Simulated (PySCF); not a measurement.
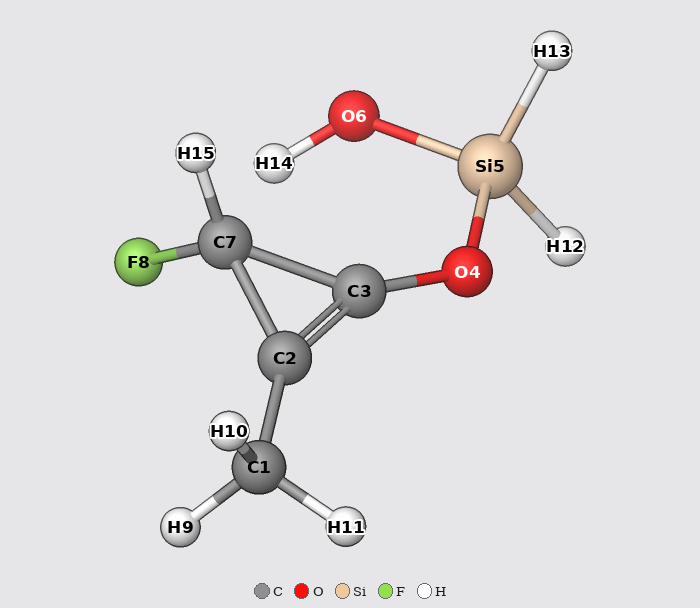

Computed geometry: GFN2-xTB optimisation. No frequency run is at hand to confirm it as a minimum. Method: B3LYP/pcJ-1 indirect spin-spin coupling, non-relativistic, gas phase (PySCF 2.14.0). Isotopes: 13C, 19F, 1H, 17O, 29Si.

Give the spin–spin coupling constants of these pairs, with the number of bonds between them: O4/Si5, Si5/H13, Si5/H12, Si5/O6, C7/F8, C2/F8, C3/Si5, Si5/H14, F8/H15, C1/F8, C2/Si5, O4/F8.

```json
{"pair": "O4, Si5", "bonds apart": "1", "J (Hz)": "−31.1"}
{"pair": "Si5, H13", "bonds apart": "1", "J (Hz)": "−281.6"}
{"pair": "Si5, H12", "bonds apart": "1", "J (Hz)": "−281.3"}
{"pair": "Si5, O6", "bonds apart": "1", "J (Hz)": "−28.7"}
{"pair": "C7, F8", "bonds apart": "1", "J (Hz)": "−289.0"}
{"pair": "C2, F8", "bonds apart": "2", "J (Hz)": "27.4"}
{"pair": "C3, Si5", "bonds apart": "2", "J (Hz)": "2.9"}
{"pair": "Si5, H14", "bonds apart": "2", "J (Hz)": "−0.8"}
{"pair": "F8, H15", "bonds apart": "2", "J (Hz)": "123.4"}
{"pair": "C1, F8", "bonds apart": "3", "J (Hz)": "−2.4"}
{"pair": "C2, Si5", "bonds apart": "3", "J (Hz)": "−4.3"}
{"pair": "O4, F8", "bonds apart": "3", "J (Hz)": "−3.3"}
```

Density functionals are unreliable for couplings to fluorine, so those rows may be far off.

The geometry is semi-empirical. Around Si such bond lengths and angles can be off by a tenth of an ångström or more and by several degrees, and values that hang on the shape move with them.

The B3LYP/pcJ-1 indirect spin-spin coupling run behind this (15 atoms in its input) needed 2.4 min of wall time on one thread of Arm Neoverse V1, with a peak memory of 1.2 GiB. The host was shared, so the time is rough.
